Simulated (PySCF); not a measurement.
**SiF2: polarizability calculation**

SiF2, SMILES F[Si]F, computed with HF/cc-pVTZ, RHF (PySCF 2.14.0).

The geometry comes from this level: GFN2-xTB.

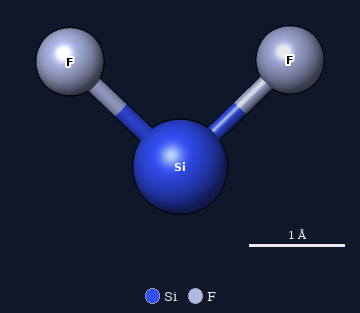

*The input geometry (ball-and-stick view, seen on its broad side).*

Bond lengths as drawn: F–Si 1.62 Å.

The input (input.py)
```python
import numpy
from pyscf import gto
from pyscf.prop.polarizability import rhf

mol = gto.M(
    atom='''
Si   0.004220  -0.007680  -0.744810
F    1.165930  -0.017340   0.380560
F   -1.170150   0.025020   0.364240
''',
    basis='cc-pvtz',
    verbose=4,
    max_memory=40,
)

mf = mol.RHF()
mf.max_cycle = 60
mf.conv_tol = 1e-08
mf.direct_scf_tol = 1e-08
mf.kernel()

e_final = mf.e_tot
print('E = %.10f Eh' % e_final)
pol = rhf.Polarizability(mf)
alpha = pol.polarizability()
print('isotropic polarizability %.4f bohr^3' % (numpy.trace(alpha) / 3))
alpha_w = pol.polarizability_with_freq(freq=0.0774)
beta = pol.hyper_polarizability()
```

Run as:
```bash
OMP_NUM_THREADS=1 python input.py
```

What the program printed
```
PySCF version 2.14.0

[INPUT] num. atoms = 3
[INPUT] num. electrons = 32
[INPUT] charge = 0
[INPUT] spin (= nelec alpha-beta = 2S) = 0
[INPUT] symmetry False subgroup None
[INPUT] Mole.unit = angstrom
[INPUT] Symbol           X                Y                Z      unit          X                Y                Z       unit  Magmom
[INPUT]  1 Si     0.004220000000  -0.007680000000  -0.744810000000 AA    0.007974644246  -0.014513096637  -1.407486914837 Bohr   0.0
[INPUT]  2 F      1.165930000000  -0.017340000000   0.380560000000 AA    2.203288380414  -0.032767851000   0.719154173964 Bohr   0.0
[INPUT]  3 F     -1.170150000000   0.025020000000   0.364240000000 AA   -2.211263024660   0.047280947637   0.688313843612 Bohr   0.0

nuclear repulsion = 100.838229174653
number of shells = 27
number of NR pGTOs = 143
number of NR cGTOs = 94
basis = cc-pvtz
ecp = {}

******** <class 'pyscf.scf.hf.RHF'> ********
method = RHF
initial guess = minao
damping factor = 0
level_shift factor = 0
DIIS = <class 'pyscf.scf.diis.CDIIS'>
diis_start_cycle = 1
diis_space = 8
diis_damp = 0
SCF conv_tol = 1e-08
SCF conv_tol_grad = None
SCF max_cycles = 60
direct_scf = True
direct_scf_tol = 1e-08
Set gradient conv threshold to 0.0001
Initial guess from minao.
init E= -487.8696180786
  HOMO = -0.308589491564115  LUMO = -0.0144990177328612  gap/eV = 8.00261
cycle= 1 E= -487.912821213988  delta_E= -0.0432  |g|= 0.655  |ddm|= 1.31
  HOMO = -0.431232707105238  LUMO = 0.00944364748659865  gap/eV = 11.99141
cycle= 2 E= -487.966730362136  delta_E= -0.0539  |g|= 0.462  |ddm|= 0.555
  HOMO = -0.425194989348597  LUMO = 0.0265637648980217  gap/eV = 12.29298
cycle= 3 E= -487.994674091478  delta_E= -0.0279  |g|= 0.0315  |ddm|= 0.152
  HOMO = -0.415650906583641  LUMO = 0.0357536684107078  gap/eV = 12.28334
cycle= 4 E= -487.995219442774  delta_E= -0.000545  |g|= 0.0101  |ddm|= 0.0504
  HOMO = -0.416192366163552  LUMO = 0.0351413337485162  gap/eV = 12.28142
cycle= 5 E= -487.995269409471  delta_E= -5e-05  |g|= 0.00259  |ddm|= 0.0158
  HOMO = -0.416204274793497  LUMO = 0.0349598860421523  gap/eV = 12.27680
cycle= 6 E= -487.995273217102  delta_E= -3.81e-06  |g|= 0.000607  |ddm|= 0.00398
  HOMO = -0.416155528936146  LUMO = 0.0349735312470294  gap/eV = 12.27585
cycle= 7 E= -487.995273469085  delta_E= -2.52e-07  |g|= 0.000126  |ddm|= 0.000988
  HOMO = -0.416141819860711  LUMO = 0.0349795535083679  gap/eV = 12.27564
cycle= 8 E= -487.995273498054  delta_E= -2.9e-08  |g|= 5.72e-05  |ddm|= 0.000124
  HOMO = -0.416139279503914  LUMO = 0.0349803716732104  gap/eV = 12.27559
cycle= 9 E= -487.995273524425  delta_E= -2.64e-08  |g|= 9.83e-06  |ddm|= 3.33e-05
  HOMO = -0.416139645559083  LUMO = 0.0349798482246886  gap/eV = 12.27559
cycle= 10 E= -487.995273489095  delta_E= 3.53e-08  |g|= 1.79e-06  |ddm|= 1.03e-05
  HOMO = -0.416139877380665  LUMO = 0.0349795794944114  gap/eV = 12.27559
cycle= 11 E= -487.995273363703  delta_E= 1.25e-07  |g|= 8.43e-07  |ddm|= 2.51e-06
  HOMO = -0.416139902402637  LUMO = 0.0349795399262671  gap/eV = 12.27559
cycle= 12 E= -487.995273129484  delta_E= 2.34e-07  |g|= 2.05e-06  |ddm|= 1.77e-06
  HOMO = -0.416139896157249  LUMO = 0.0349795466913481  gap/eV = 12.27559
cycle= 13 E= -487.995273716599  delta_E= -5.87e-07  |g|= 1.94e-06  |ddm|= 6.84e-07
  HOMO = -0.416139898886822  LUMO = 0.0349795284729719  gap/eV = 12.27558
cycle= 14 E= -487.995273647513  delta_E= 6.91e-08  |g|= 1.56e-06  |ddm|= 1.11e-06
  HOMO = -0.416139898609387  LUMO = 0.0349795293783206  gap/eV = 12.27558
cycle= 15 E= -487.995273614896  delta_E= 3.26e-08  |g|= 1.98e-06  |ddm|= 6.75e-07
  HOMO = -0.416139895747163  LUMO = 0.0349795294959847  gap/eV = 12.27558
cycle= 16 E= -487.995273675496  delta_E= -6.06e-08  |g|= 2.01e-06  |ddm|= 1.24e-07
  HOMO = -0.416139900183568  LUMO = 0.0349795208412598  gap/eV = 12.27558
cycle= 17 E= -487.995273361847  delta_E= 3.14e-07  |g|= 1.95e-06  |ddm|= 5.42e-07
  HOMO = -0.416139900296109  LUMO = 0.0349795180557493  gap/eV = 12.27558
cycle= 18 E= -487.99527353816  delta_E= -1.76e-07  |g|= 2.21e-06  |ddm|= 1.63e-07
  HOMO = -0.41613990178074  LUMO = 0.034979522119615  gap/eV = 12.27558
cycle= 19 E= -487.995273542485  delta_E= -4.33e-09  |g|= 2.57e-06  |ddm|= 3.53e-07
  HOMO = -0.416139875126374  LUMO = 0.0349795314382604  gap/eV = 12.27558
```

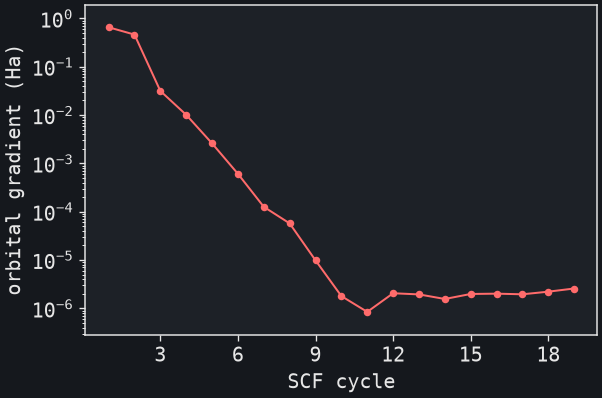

*Convergence of the self-consistent field: orbital gradient against the SCF cycle.*

The residual comes down, with one marked jump up, by a factor of about 2.5, at step 12.

```
Extra cycle  E= -487.995273477331  delta_E= 6.52e-08  |g|= 1.25e-06  |ddm|= 6.27e-06
converged SCF energy = -487.995273477331
E = -487.9952734773 Eh
Isotropic polarizability 24.2288727367
Polarizability anisotropy 3.68509930287
isotropic polarizability 24.2289 bohr^3
```

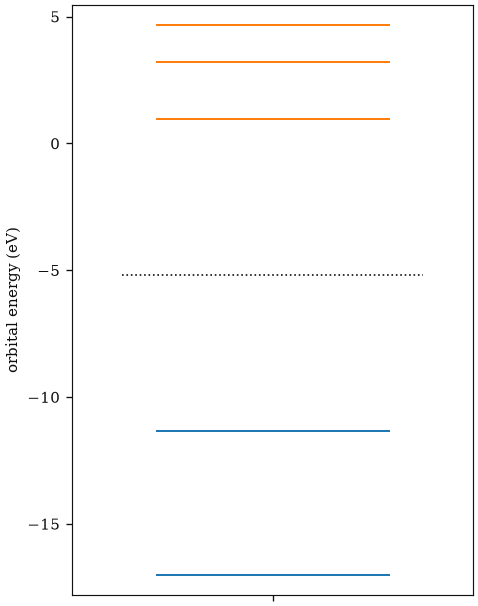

*Orbital energies near the frontier; the dotted line parts filled from empty levels, and levels within 0.02 eV of each other stand side by side.*

Highest filled −11.32 eV, lowest empty 0.95 eV, 12.27 eV apart.

Summary

```json
{"quantity": "outcome", "value": "converged"}
{"quantity": "total energy", "value": "−487.995273 hartree"}
{"quantity": "basis functions", "value": "94"}
{"quantity": "HOMO", "value": "−11.32 eV"}
{"quantity": "LUMO", "value": "0.95 eV"}
{"quantity": "dipole moment", "value": "1.76 D"}
{"quantity": "hardware", "value": "1 thread of AMD EPYC (Zen 5), 16 GiB of memory available, shared host"}
{"quantity": "wall time", "value": "92 s"}
{"quantity": "peak memory", "value": "0.13 GiB"}
```
